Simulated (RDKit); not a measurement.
## Property calculation, with input and output: CuN2H6 (charge +1)

System: CuN2H6, charge +1, SMILES [NH3]->[Cu+]<-[NH3].
Method: EHT (RDKit 2026.09.1).

The geometry comes from this level: GFN2-xTB.

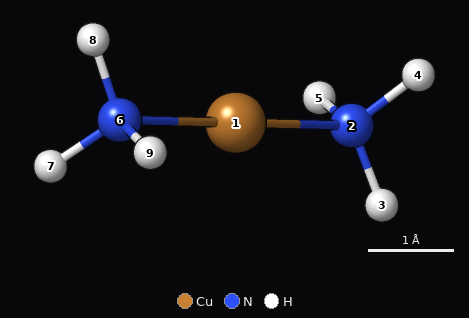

**Figure 1.** The structure (ball-and-stick view, seen at a tilt; atoms are numbered from 1 in the order of the input). Sticks mark near contacts.

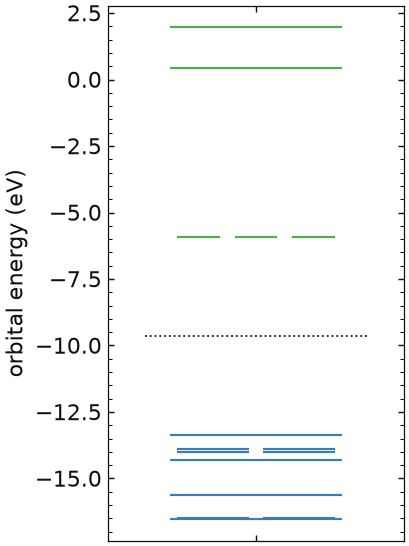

**Figure 2.** Orbital energies near the frontier; the dotted line parts filled from empty levels, and levels within 0.02 eV of each other stand side by side. Highest filled −13.38 eV, lowest empty −5.92 eV, 7.46 eV apart.

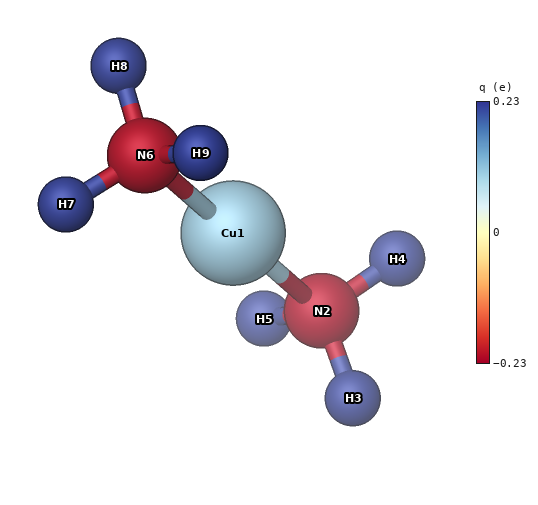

**Figure 3.** Mulliken charges, as the colour of each atom (ball-and-stick view, seen at a tilt; atoms are numbered from 1 in the order of the input). By element: Cu +0.11, N −0.21 and H +0.22 e.

The input and output of the run follow.

### Input (ff.py)
```python
import json
import numpy as np
from rdkit import Chem
from rdkit.Chem import AllChem
from rdkit.Chem import rdDetermineBonds
from rdkit.Chem import rdEHTTools

m = Chem.MolFromXYZFile("mol.xyz")
symbols = [a.GetSymbol() for a in m.GetAtoms()]
start = m.GetConformer().GetPositions().copy()

m.GetAtomWithIdx(0).SetFormalCharge(1)  # sets the electron count
ok, res = rdEHTTools.RunMol(m, keepOverlapAndHamiltonianMatrices=True)
if not ok:
    raise RuntimeError("the extended Hueckel run failed")
eps = np.array(res.GetOrbitalEnergies())
nel = res.numElectrons
homo = (nel + 1) // 2 - 1
print(f"{res.numOrbitals} orbitals, {nel} valence electrons, sum of one-electron energies {res.totalEnergy:.4f} eV")
for i in range(max(0, homo - 8), min(len(eps), homo + 6)):
    print(f"{i + 1:4d} {eps[i]:10.4f} eV", "(HOMO)" if i == homo else "(LUMO)" if i == homo + 1 else "")
q = np.array(res.GetAtomicCharges())
print("Mulliken charges:", " ".join(f"{a}{i + 1}={c:+.3f}" for i, (a, c) in enumerate(zip(symbols, q))))
op = res.GetReducedOverlapPopulationMatrix()
pairs = [(k, i, op[i * (i + 1) // 2 + k]) for i in range(len(symbols)) for k in range(i) if abs(op[i * (i + 1) // 2 + k]) > 0.1]
print("reduced overlap populations above 0.1")
for k, i, p in pairs:
    print(f"  {symbols[k]}{k + 1}-{symbols[i]}{i + 1} {p:7.3f}")
json.dump(dict(symbols=symbols, start=start.tolist(), energy=res.totalEnergy * 23.060548, homo=eps[homo], lumo=eps[homo + 1] if homo + 1 < len(eps) else None, orbital_energies=eps.round(4).tolist(), charges_mulliken=q.tolist(), bond_orders=[[k + 1, i + 1, round(p, 4)] for k, i, p in pairs], nel=nel), open("results.json", "w"))
```

### File mol.xyz
```
9

Cu     0.000660     0.000040    -0.000360
N     -0.003670    -0.014020     1.977500
H     -0.423780     0.835600     2.351190
H      0.943570    -0.080720     2.347120
H     -0.533340    -0.806660     2.337110
N      0.003580     0.014010    -1.977000
H     -0.945950     0.017940    -2.346910
H      0.478860    -0.805970    -2.351600
H      0.480060     0.839770    -2.337040
```

Launch command:
```bash
python ff.py
```

### The program's output
```
23 orbitals, 26 valence electrons, sum of one-electron energies -444.6388 eV
   5   -16.4792 eV
   6   -16.4788 eV
   7   -15.6153 eV
   8   -14.3045 eV
   9   -14.0005 eV
  10   -14.0004 eV
  11   -13.8898 eV
  12   -13.8896 eV
  13   -13.3829 eV (HOMO)
  14    -5.9213 eV (LUMO)
  15    -5.9049 eV
  16    -5.9043 eV
  17     0.4371 eV
  18     1.9830 eV
Mulliken charges: Cu1=+0.105 N2=-0.214 H3=+0.220 H4=+0.220 H5=+0.220 N6=-0.213 H7=+0.220 H8=+0.220 H9=+0.220
reduced overlap populations above 0.1
  Cu1-N2   0.409
  N2-H3   0.722
  N2-H4   0.722
  N2-H5   0.722
  Cu1-N6   0.410
  N6-H7   0.722
  N6-H8   0.722
  N6-H9   0.722
```

### Summary

- outcome: converged
- total energy: −16.340176 hartree
- HOMO: −13.38 eV
- LUMO: −5.92 eV
- hardware: 1 thread of Arm Neoverse V2, 24 GiB of memory available, shared host
- peak memory: 0.073 GiB

Run time: the RDKit run behind this (9 atoms in its input) took 0.16 s of wall time on one thread of Arm Neoverse V2. The machine was shared, so the time is rough.
